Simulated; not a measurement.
# How the atoms of Na₃P vibrate

Na₃P in the cubic space group Pm3̄m. The arrows show how the atoms move in two of the vibrations at the zone centre; half a period later all arrows turn round. Modes computed with PBEsol by linear response (a plane-wave cutoff of 420 eV and 6 × 6 × 6 k-points), at the computed lattice constants.

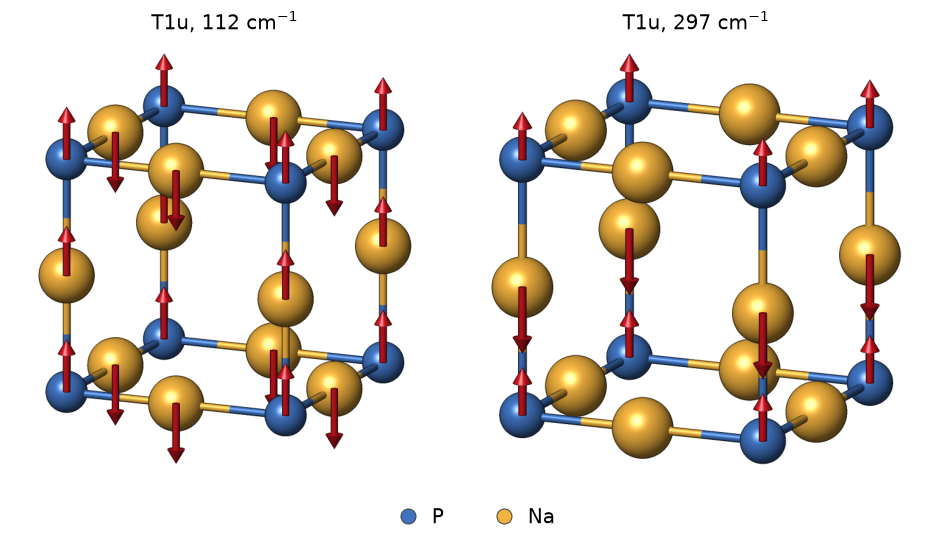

The T1u mode at 112 cm⁻¹ is threefold, so the motion can also point elsewhere; in it Na has 72 % of the kinetic energy. It absorbs infrared light. The T1u mode at 297 cm⁻¹ is threefold, so the motion can also point elsewhere; in it Na has 59 % of the kinetic energy. It absorbs infrared light. The electric field that a polar vibration sets up near the zone centre splits off a longitudinal mode at a higher frequency, which isn't drawn here.

This is a hypothetical crystal: its structure was drawn up for calculations, not measured.

Measured cost: 36 s on 4 threads of Arm Neoverse V2, shared host (DFPT phonons, PBEsol, Na3P, 4 atoms, k-mesh 6×6×6, cutoff 420 eV).
